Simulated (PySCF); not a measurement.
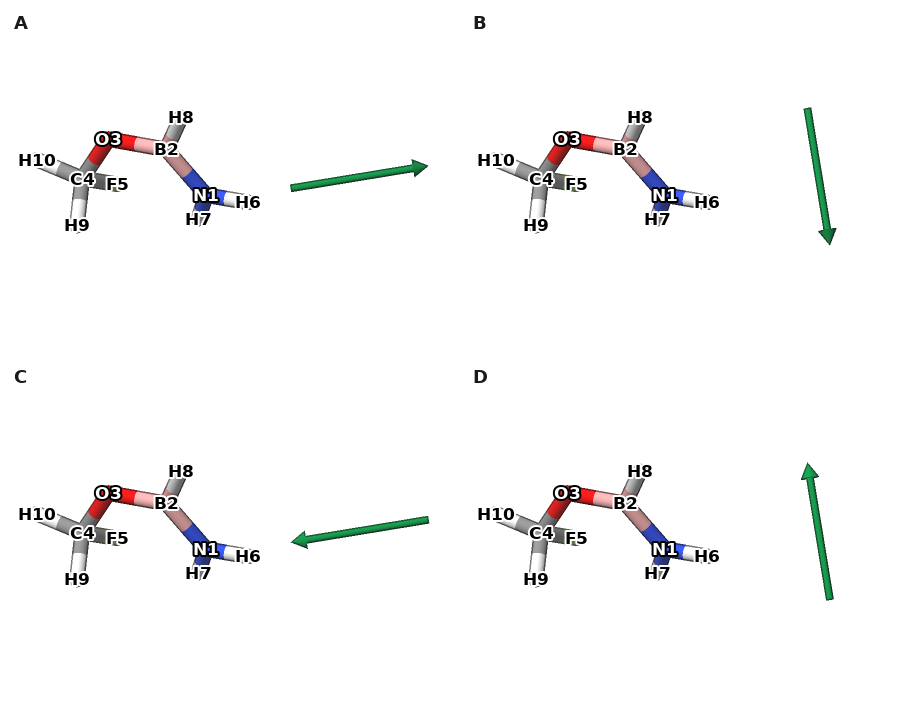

The same molecule four times, each with an arrow. The geometry was computed by an optimisation with PBE0-D3(BJ)/def2-SVP. No frequency run is at hand to confirm it as a minimum. Properties computed with BHandHLYP/pcJ-1, gas phase (PySCF 2.14.0).

Which arrow points along the dipole moment, from the negative to the positive end?

Answer. B. The dipole moment is 1.84 D; it points from the side of O3, H8, H10 to the side of H6, H7 (the outermost atoms at the two ends).

Time and hardware: the BHandHLYP/pcJ-1 indirect spin-spin coupling run behind this needed 19 s of wall time on one thread of Arm Neoverse V2. Shared host.
